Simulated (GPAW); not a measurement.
## CH₅SbSi: property calculation

System: CH₅SbSi, SMILES [CH2]1[SiH2][SbH]1.
Method: revPBE/real-space grid, scalar-relativistic datasets (GPAW 26.7.0).

The geometry comes from this level: GFN2-xTB.

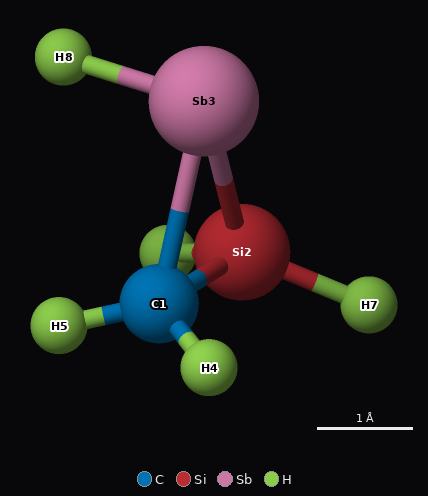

Figure 1. The structure (ball-and-stick view, seen at a tilt; atoms are numbered from 1 in the order of the input). Sticks mark near contacts.

Input file (CH5SbSi.py):
```python
import numpy as np
from ase.io import read
from ase.units import Debye
from gpaw import GPAW

mol = read('CH5SbSi.xyz')
mol.center(vacuum=4.5)

gpaw_calc = GPAW(mode='fd', h=0.25, xc='revPBE', maxiter=100, symmetry='off', txt='-')
mol.calc = gpaw_calc

energy = mol.get_potential_energy()
print(f'Energy: {energy:.5f} eV')
forces = mol.get_forces()
print('Forces (eV/Ang)')
for symbol, f in zip(mol.symbols, forces):
    print(f'{symbol:2} {f[0]:9.4f} {f[1]:9.4f} {f[2]:9.4f}')
dipole = mol.get_dipole_moment() / Debye
print(f'Dipole                  {np.linalg.norm(dipole):.3f} D')
homo, lumo = gpaw_calc.get_homo_lumo()
print(f'HOMO = {homo:.3f} eV')
print(f'LUMO = {lumo:.3f} eV')
print(f'Gap = {lumo - homo:.3f} eV')
```

File CH5SbSi.xyz:
```
8

C     -0.645480    -0.128590    -0.685280
Si     0.696470     0.779920     0.244110
Sb     0.608950    -1.756720     0.144340
H     -0.625930    -0.089310    -1.765350
H     -1.655880    -0.096760    -0.306540
H      0.282070     1.573360     1.391180
H      1.658840     1.462830    -0.609640
H     -0.319040    -1.744720     1.587200
```

Command:
```bash
python CH5SbSi.py > CH5SbSi.log
```

Output:
```
__  _  _
 | _ |_)|_||  |
 |__||  | ||/\| - 26.7.0

units:  Angstrom and eV
cores:  1
OpenMP: False

Versions:
  Python: 3.12.14
  ASE:    3.29.0
  Numpy:  2.5.5
  Scipy:  1.18.1
  Libxc:  7.0.0

        _gpaw.cpython-312-x86_64-linux-gnu.so

Input parameters:
  mode=FD(),
  h=0.25,
  maxiter=100,
  symmetry=Symmetry(point_group=False, time_reversal=False),
  xc=XC(name='revPBE')

Diagonalizing LCAO Hamiltonian
Converting LCAO to fd mode
         .-----------------------------.
        /|                             |
       / |                             |
      /  |                             |
     /   |                             |
    /    |                             |
   /     |                             |
  /      |                             |
 *       |                             |
 |       |            H                |
 |       |                             |
 |       |        H   Si H             |
 |       |      H C Sb                 |
 |       |                             |
 |       |        H                    |
 |       .-----------------------------.
 |      /                             /
 |     /                             /
 |    /                             /
 |   /                             /
 |  /                             /
 | /                             /
 |/                             /
 *-----------------------------*

Atoms  # Å, Bohr magnetons
|   | symbol |        x |        y |        z |    initial magnetic moments |
|---|--------|----------|----------|----------|-----------------------------|
| 0 |      C | 5.510400 | 6.128130 | 5.580070 | ( 0.0000,  0.0000,  0.0000) |
| 1 |     Si | 6.852350 | 7.036640 | 6.509460 | ( 0.0000,  0.0000,  0.0000) |
| 2 |     Sb | 6.764830 | 4.500000 | 6.409690 | ( 0.0000,  0.0000,  0.0000) |
| 3 |      H | 5.529950 | 6.167410 | 4.500000 | ( 0.0000,  0.0000,  0.0000) |
| 4 |      H | 4.500000 | 6.159960 | 5.958810 | ( 0.0000,  0.0000,  0.0000) |
| 5 |      H | 6.437950 | 7.830080 | 7.656530 | ( 0.0000,  0.0000,  0.0000) |
| 6 |      H | 7.814720 | 7.719550 | 5.655710 | ( 0.0000,  0.0000,  0.0000) |
| 7 |      H | 5.836840 | 4.512000 | 7.852550 | ( 0.0000,  0.0000,  0.0000) |

Unit cell  # Å
| periodic |         x |         y |         z |   lengths |    angles |
|----------|-----------|-----------|-----------|-----------|-----------|
|       no | 12.314720 |  0.000000 |  0.000000 | 12.314720 | 90.000000 |
|       no |  0.000000 | 12.330080 |  0.000000 | 12.330080 | 90.000000 |
|       no |  0.000000 |  0.000000 | 12.352550 | 12.352550 | 90.000000 |

Number of symmetries: 1
Symmetry operations  # r_c * U_cc + t_c -> r_c
|   | kind |            matrix            |
|---|------|------------------------------|
| 0 |  E   |  1, 0, 0,  0, 1, 0,  0, 0, 1 |

BZ-sampling:
  Number of BZ points: 1
  Number of IBZ points: 1

  Monkhorst-Pack size: [1, 1, 1]
  Monkhorst-Pack shift: [0, 0, 0]

K-points  # in reciprocal-cell coordinates
|   |                                coordinates |     weight |
|---|--------------------------------------------|------------|
| 0 | (  0.00000000,   0.00000000,   0.00000000) | 1.00000000 |

Uniform wave function grid shape: (np.int64(47), np.int64(47), np.int64(47))
Spin-components: 1 (collinear spins)
Bands:           21
Projectors:      31
Spin-degeneracy: 2
Datatype:        float64

  Storage: CPU
  Wave functions: 17_442_264 bytes (17_442_264 per core)

Parallelization:
  kpt:    1
  domain: 1
  band:   1

Density:
  Valence electrons: 28.0
  Components: 1
  Grid points: [48 48 48]
  Charge: 0.0  # |e|

Potential:
  Grid points: [48 48 48]

species:
  C:
    name:    Carbon
    Z:       6.0
    valence: 4
    core:    2
    charge:  0.0  # [|e|]
    file:    C.revPBE.gz
    compensation charges:
      type: gauss
      rc: 0.20  # [Å]
      lmax: 2
    cutoffs:
      filter: 1.14  # [Å]
      core: 1.14  # [Å]
    projectors
    | kind |    occ | energy [eV] | rcut [Å] |
    |------|--------|-------------|----------|
    |   2s |  2.000 |     -13.783 |    0.635 |
    |   2p |  2.000 |      -5.237 |    0.635 |
    |    s |        |      13.429 |    0.635 |
    |    p |        |      21.974 |    0.635 |
    |    d |        |       0.000 |    0.635 |

    Using partial waves for C as LCAO basis

  Si:
    name:    Silicon
    Z:       14.0
    valence: 4
    core:    10
    charge:  0.0  # [|e|]
    file:    Si.revPBE.gz
    compensation charges:
      type: gauss
      rc: 0.33  # [Å]
      lmax: 2
    cutoffs:
      filter: 1.86  # [Å]
      core: 2.06  # [Å]
    projectors
    | kind |    occ | energy [eV] | rcut [Å] |
    |------|--------|-------------|----------|
    |   3s |  2.000 |     -10.782 |    1.058 |
    |   3p |  2.000 |      -4.060 |    1.058 |
    |    s |        |      16.430 |    1.058 |
    |    p |        |      23.151 |    1.058 |
    |    d |        |       0.000 |    1.058 |

    Using partial waves for Si as LCAO basis

  Sb:
    name:    Antimony
    Z:       51.0
    valence: 15
    core:    36
    charge:  0.0  # [|e|]
    file:    Sb.revPBE.gz
    compensation charges:
      type: gauss
      rc: 0.36  # [Å]
      lmax: 2
    cutoffs:
      filter: 2.23  # [Å]
      core: 2.23  # [Å]
    projectors
    | kind |    occ | energy [eV] | rcut [Å] |
    |------|--------|-------------|----------|
    |   5s |  2.000 |     -12.751 |    1.154 |
    |   5p |  3.000 |      -4.783 |    1.233 |
    |   4d | 10.000 |     -33.492 |    1.196 |
    |    s |        |      14.460 |    1.154 |
    |    p |        |      22.428 |    1.233 |
    |    d |        |      -6.280 |    1.196 |

    Using partial waves for Sb as LCAO basis

  H:
    name:    Hydrogen
    Z:       1.0
    valence: 1
    core:    0
    charge:  0.0  # [|e|]
    file:    H.revPBE.gz
    compensation charges:
      type: gauss
      rc: 0.15  # [Å]
      lmax: 2
    cutoffs:
      filter: 0.85  # [Å]
      core: 0.53  # [Å]
    projectors
    | kind |    occ | energy [eV] | rcut [Å] |
    |------|--------|-------------|----------|
    |   1s |  1.000 |      -6.547 |    0.476 |
    |    s |        |      20.664 |    0.476 |
    |    p |        |       0.000 |    0.476 |

    Using partial waves for H as LCAO basis

Reference energy: -185269.069122  # eV

eigensolver:
  PPCG
  Converge bands: occupied
  niter=2

density mixing:
  MSR1-Mixer
  Pratt-step length: 0.05
  Maximum mixing coefficient: 0.75
  Old densities: 10
  SVD Regularization: 0.005
  Good broyden scale: 1.0
  Trust region scale: 1.0
  Backstep threshold: 4.0
  History deletion threshold: 6.0
  Fourier metric: weight=20.0, sigma=0.015

occupation numbers:
  # Zero width

FastPoissonSolver using
    Stencil: 6*3+1=19 point O(h^6) finite-difference Laplacian
    FFT axes: []
    FST axes: [np.int64(0), np.int64(1), np.int64(2)]

xc functional:
  name: revPBE with 2 nearest neighbor stencil
interpolation: tri-quintic # 5. degree polynomial

Initialization done in: 2.135 s

convergence criteria:
- Maximum [total energy] change in last 3 cyles: 0.0005 eV / valence electron
- Maximum integral of absolute [dens]ity change: 0.0001 electrons / valence electron
- Maximum integral of absolute [eigenst]ate change: 4e-08 eV^2 / valence electron
maximum number of iterations: 100

SCF iterations
|iter     |     time |      energy | eigst |  dens |
|---------|----------|-------------|-------|-------|
|iter:   1| 00:00:04 |  -36.629214 | +0.93 |       |
|iter:   2| 00:00:06 |  -35.940899 | -0.28 | -0.75 |
|iter:   3| 00:00:07 |  -33.206189 | -0.06 | -0.80 |
|iter:   4| 00:00:09 |  -33.159361 | -0.82 | -1.36 |
|iter:   5| 00:00:10 |  -33.148680 | -1.46 | -1.74 |
|iter:   6| 00:00:12 |  -33.150834c| -2.25 | -2.27 |
|iter:   7| 00:00:14 |  -33.151303c| -3.09 | -2.67 |
|iter:   8| 00:00:15 |  -33.151349c| -3.88 | -3.31 |
|iter:   9| 00:00:17 |  -33.151356c| -4.56 | -3.87 |
|iter:  10| 00:00:19 |  -33.151357c| -5.24 | -4.20c|
|iter:  11| 00:00:21 |  -33.151357c| -5.84 | -4.59c|
|iter:  12| 00:00:22 |  -33.151358c| -6.45 | -4.95c|
|iter:  13| 00:00:24 |  -33.151358c| -7.03 | -5.27c|
|iter:  14| 00:00:26 |  -33.151358c| -7.62c| -5.71c|

Converged in 14 steps
SCF loop duration: 23.078 s (1.648 s/step)
Energy contributions relative to reference atoms: (reference = -185269.069122)

Energy contributions:
  Kinetic:          34.105161
  Coulomb:         -37.084820
  Zero:              0.406976
  External:          0.000000
  Xc:              -30.578674
  Entropy:           0.000000
  Spinorbit:         0.000000
  ----------------------------
  Free energy:     -33.151358
  Extrapolated:    -33.151358

dipole moment: (-0.055710, 0.045981, -0.076985)  # |e|*Ang

Fermi level: -3.641
Eigenvalues  # (at kpt = [0.000, 0.000, 0.000])
| band index |      eig [eV] | occ [0-2] |
|------------|---------------|-----------|
|          0 |       -32.787 |     2.000 |
|        ... |               |           |
|          6 |       -13.408 |     2.000 |
|          7 |       -12.341 |     2.000 |
|          8 |       -10.429 |     2.000 |
|          9 |        -9.062 |     2.000 |
|         10 |        -8.540 |     2.000 |
|         11 |        -7.318 |     2.000 |
|         12 |        -6.277 |     2.000 |
|         13 |        -5.625 |     2.000 |
|         14 |        -1.658 |     0.000 |
|         15 |        -1.352 |     0.000 |
|         16 |        -0.694 |     0.000 |
|         17 |        -0.048 |     0.000 |
|         18 |         0.142 |     0.000 |
|         19 |         0.262 |     0.000 |
|         20 |         0.606 |     0.000 |

Gap: 3.967 eV
Transition (v -> c):
  (s=0, k=0, n=13, [0.00, 0.00, 0.00]) -> (s=0, k=0, n=14, [0.00, 0.00, 0.00])
No difference between direct/indirect transitions
vacuum-level: 0.000  # V
Energy: -33.15136 eV

Forces  # eV/Ang
|        x |        y |        z |
|----------|----------|----------|
| -0.31502 |  1.84980 |  1.68154 |  # C    0
| -0.30438 | -0.56018 | -0.27875 |  # Si   1
|  0.35463 | -0.36352 |  0.07528 |  # Sb   2
|  0.39256 |  0.02461 | -0.33469 |  # H    3
| -0.14096 | -0.23747 |  0.96997 |  # H    4
|  0.34331 |  0.14036 |  0.52996 |  # H    5
|  0.27248 |  0.75240 | -0.59231 |  # H    6
|  0.03155 |  0.40185 |  0.19794 |  # H    7

Force computation time: 0.096  # s
Forces (eV/Ang)
C    -0.3150    1.8498    1.6815
Si   -0.3044   -0.5602   -0.2787
Sb    0.3546   -0.3635    0.0753
H     0.3926    0.0246   -0.3347
H    -0.1410   -0.2375    0.9700
H     0.3433    0.1404    0.5300
H     0.2725    0.7524   -0.5923
H     0.0315    0.4019    0.1979
Dipole                  0.507 D
HOMO = -5.625 eV
LUMO = -1.658 eV
Gap = 3.967 eV
```

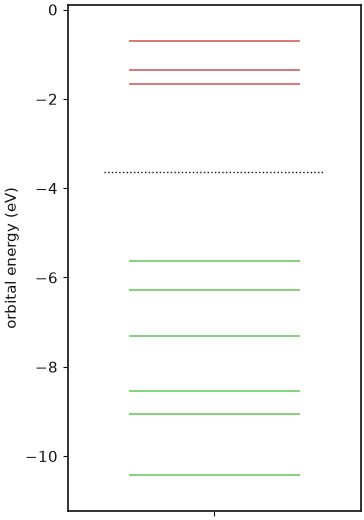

Figure 2. Orbital energies near the frontier; the dotted line parts filled from empty levels, and levels within 0.02 eV of each other stand side by side. Highest filled −5.62 eV, lowest empty −1.66 eV, 3.96 eV apart.

Results in brief:

- outcome: converged
- energy relative to the program's reference atoms: −33.1514 eV
- largest force: 2.520 eV/Å
- HOMO: −5.62 eV
- LUMO: −1.66 eV
- dipole moment: 0.51 D
- hardware: 1 thread of Intel Xeon @ 2.50GHz (Skylake/Cascade Lake), 12 GiB of memory available, shared host
- wall time: 26 s
- peak memory: 0.4 GiB

Notes:

On so coarse a grid the energy depends on the position of the molecule, which gives spurious forces.
